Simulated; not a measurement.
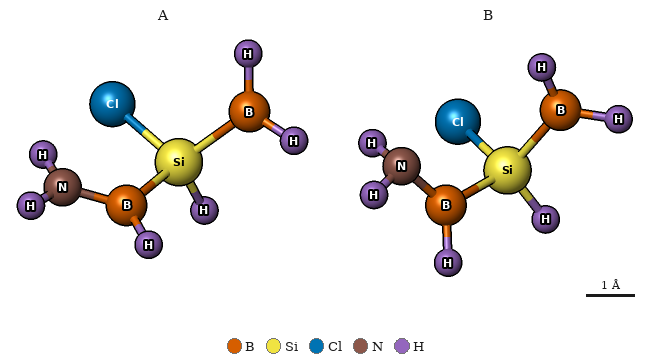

Two geometries of B₂SiNH₆Cl (coarse preliminary run), drawn at one scale. One is the start of a relaxation, the other its converged end. Style: ball-and-stick. Shown from a free direction.

Theory: RKS PBE-D4/def2-SVP. (force threshold 0.03 eV/Å; at most 200 steps)

**Which geometry has the lower energy?**

Structure A is the relaxed one. The start comes from a force field. An H atom moves most after the best rigid fit: 1.12 Å. By element the largest moves are H 1.12 Å, Cl 0.74 Å, N 0.69 Å, B 0.30 Å, Si 0.20 Å. Near-neighbour distances that change, for instance: H–Si 1.428 → 1.511 Å, B–Si 1.961 → 2.036 Å, B–Si 1.923 → 1.995 Å, B–H 1.145 → 1.216 Å. Bond angles that change, for instance: B–N–H 105.3° → 121.5°, B–N–H 108.8° → 124.2°, Si–B–H 113.5° → 123.3°. Among other motions, groups turn about B–Si by about 60°, B–Si by about 50°. The energy falls by 1.242 eV in 14 accepted moves (19 points after the start). Largest force component: 1.9 eV/Å at the start, 0.021 eV/Å at the end. The line search rejected the trial steps at points 7, 11, 12, 14, 18 of the run, counted from 0. The forces were under the threshold at step 15 (counted from 0), but the run went on from there.

Time and hardware: a run of the calculation behind this (11 atoms in its input) took 25 s of wall time on 4 threads of Intel Xeon at 2.8 GHz. Command: `dft run in.yaml --threads 4 --pin off --events-out ev --progress --plain --max-ram 10444MiB`. The host was shared, and the program was a development build.
